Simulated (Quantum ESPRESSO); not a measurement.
# Energy and gap at +3 % biaxial strain: puckered GeS, 1 layer

Method. Quantum ESPRESSO 7.5 driven by ASE, PBE, GBRV ultrasoft, ESM (bc1); atomic heights clamped; cell area 16.501 Å² at zero strain.

| strain (%) | energy (meV a cell) | gap on the mesh (eV) |
| --- | --- | --- |
| −3 | 78.15 | 1.521 |
| −1.5 | 18.47 | 1.733 |
| 0 | 0.00 | 1.792 |
| +1.5 | 16.90 | 1.836 |

To predict: What are energy and gap at +3 %, and how stiff is the sheet?

**Worked estimate.** About zero, E'' = (18.47 + 16.90 − 2 × 0.00)/1.5² = 15.72 meV per %² and E' = (16.90 − 18.47)/3 = −0.52 meV per %. With E = A K ε², where K = (C11 + C22)/2 + C12 (C11 + C12 for a hexagonal sheet), K = 15.72 × 10/(2 × 16.501) × 16.02 = 76 N/m. The parabola gives E(+3 %) = 0.00 + 3 × (−0.52) + 4.5 × 15.72 = 69.2 meV. Continuing the last slope, the gap is 2 × 1.836 − 1.792 = 1.880 eV.

What the calculation gave: E = 64.1 meV and the gap 1.882 eV. The parabola misses by +5.0 meV, too high, since bonds soften under tension. The gap's line misses by −0.002 eV.

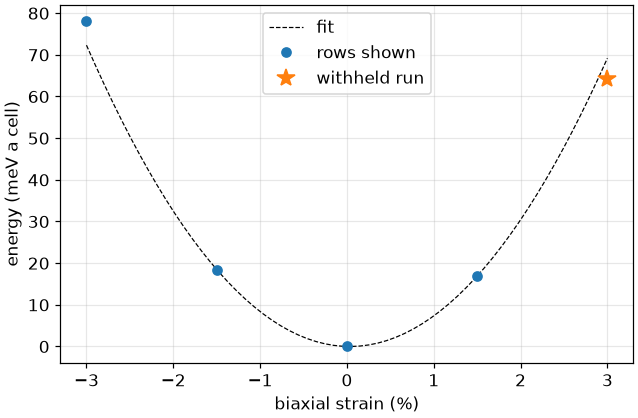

The rows shown, the fit and the withheld run.

**Limits.** Clamped heights stiffen sheets with several planes. Semilocal gap, no spin-orbit coupling.

The run (Quantum ESPRESSO, whole script of 5 runs, PBE, GeS, k-mesh 8×12×1, cutoff 40 Ry) took 17 min on 2 MPI ranks of Arm Neoverse V1, shared host.
